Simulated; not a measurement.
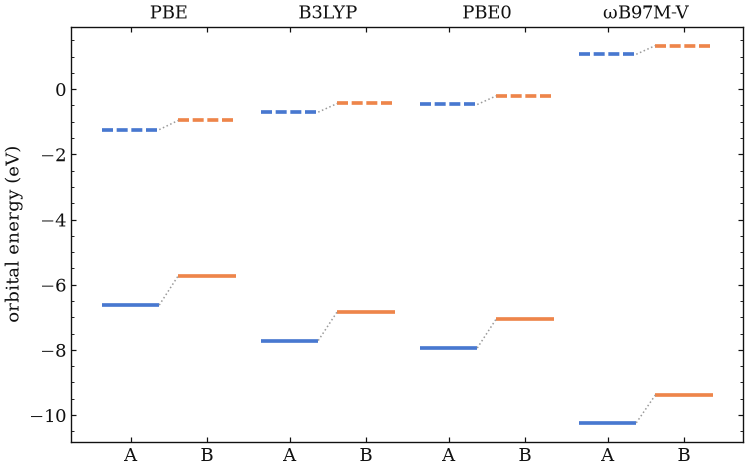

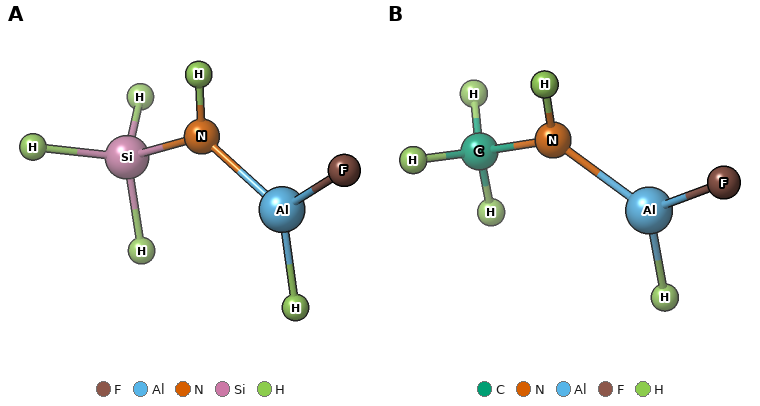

One change: A, AlSiNH₅F (SMILES [F][AlH][NH][SiH3]), becomes B, CH₅AlFN (SMILES C[NH][AlH][F]). SiH₃ on N is replaced by CH₃. HOMO (solid) and LUMO (dashed) computed in def2-TZVPP at PBE0-D4/def2-TZVP geometries, both minima by their frequencies, gas phase. Empty levels above zero depend strongly on the basis.

What does the change do to HOMO and LUMO?

PBE: the HOMO rises by 0.90 eV, the LUMO rises by 0.28 eV, and the separation goes from 5.38 to 4.76 eV. B3LYP: the HOMO rises by 0.89 eV, the LUMO rises by 0.27 eV, and the separation goes from 7.01 to 6.39 eV. PBE0: the HOMO rises by 0.90 eV, the LUMO rises by 0.27 eV, and the separation goes from 7.47 to 6.84 eV. ωB97M-V: the HOMO rises by 0.86 eV, the LUMO rises by 0.27 eV, and the separation goes from 11.31 to 10.72 eV.

Do the functionals agree on the effect?

They agree on the direction for both levels; the HOMO shift lies between 0.86 and 0.90 eV and the LUMO shift between 0.27 and 0.28 eV, while the separations themselves differ by up to 6.0 eV between functionals.

Note: one conformer of each flexible molecule.
